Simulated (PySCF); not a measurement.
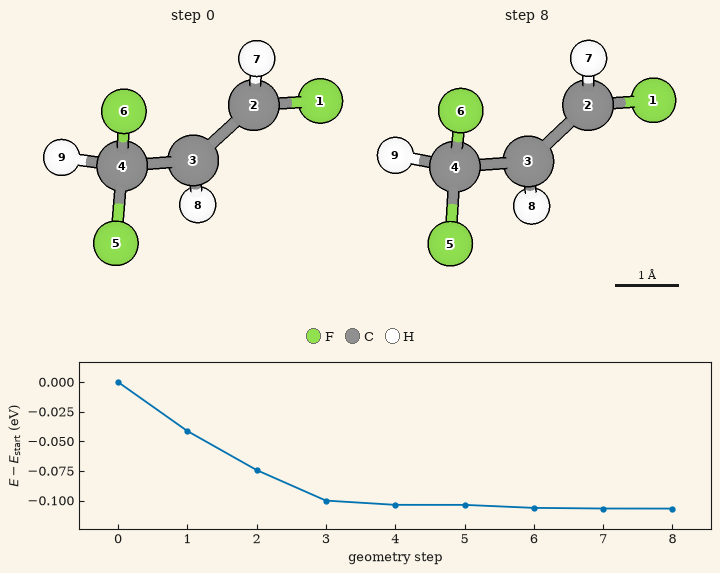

First and last geometry of a relaxation of C₃H₃F₃, with the history of the run. Style: ball-and-stick. Shown from a free direction.

The start comes from GFN2-xTB. Its atoms were then displaced at random by about 0.01 Å.

All numbers below come from PBE0-D3(BJ)/def2-SVP geometry optimisation, gas phase in PySCF 2.14.0, density-fitted response routines. 

Read the history and describe the run.

It converged. The atom that moves furthest after the best rigid fit is F6 (0.050 Å). Largest moves by element: F 0.050 Å, H 0.035 Å, C 0.031 Å. Near-neighbour distances that change, for instance: C3–C4 1.446 → 1.490 Å, F1–C2 1.363 → 1.323 Å, C4–F5 1.371 → 1.354 Å, C2–H7 1.082 → 1.094 Å. Bond angles that change, for instance: F5–C4–H9 103.7° → 107.3°, C3–C4–F6 114.4° → 111.1°, F5–C4–F6 105.4° → 107.9°. The energy falls by 0.107 eV in 8 geometry steps. The run took 28 s on 1 thread of Arm Neoverse V1, on a shared host.
